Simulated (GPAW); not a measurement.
# Mo chain with two Se atoms in line: one junction, four ways to compute it

The conductance of a Mo chain with two Se atoms in line at zero bias, for electrons of each energy, on one geometry (GPAW), by PBE and DZP basis; PBE and SZP basis; PBE and SZ basis; revPBE and DZP basis. SZ, SZP and DZP are atomic-orbital bases of growing size. The atoms stand where they were built, without relaxation. Both spins are treated alike.

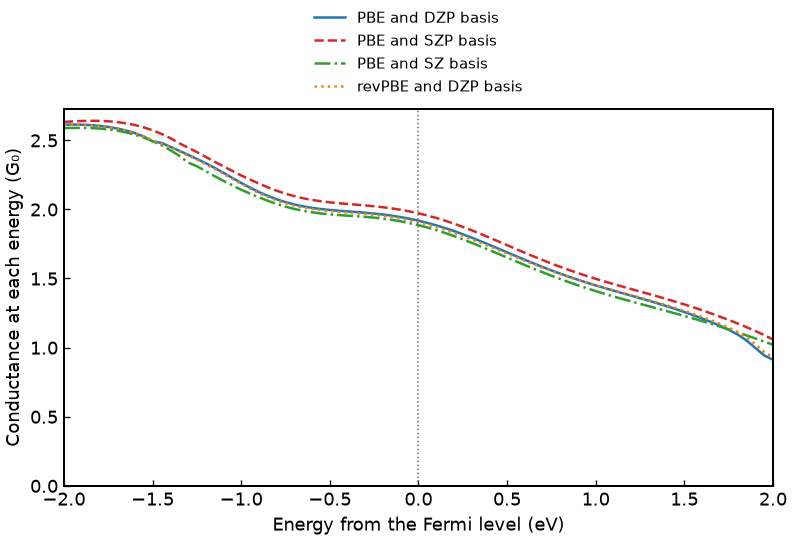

| run | conductance at the Fermi level (G₀ = 2e²/h) |
| --- | --- |
| PBE and DZP basis | 1.92 |
| PBE and SZP basis | 1.97 |
| PBE and SZ basis | 1.89 |
| revPBE and DZP basis | 1.91 |

At the Fermi level the conductances lie within 5 % of each other. Over the whole window the curves differ from the first one by 0.06, 0.04 and 0.01 (root mean square). The largest difference from the first one anywhere in the window is 0.15 G₀.

Wall times in the study that this comes from, which may hold more runs than are used here (GPAW, transmission, Mo7Se, 16 atoms, k-mesh 1×1×2, transverse mesh 1×1), all on 1 thread of Arm Neoverse V2, shared host:

| level | basis | wall time |
| --- | --- | --- |
| PBE, LCAO | dzp | 3.2 min |
| PBE, LCAO | szp(dzp) | 2.1 min |
| PBE, LCAO | sz(dzp) | 84 s |
| revPBE, LCAO | dzp | 3.1 min |
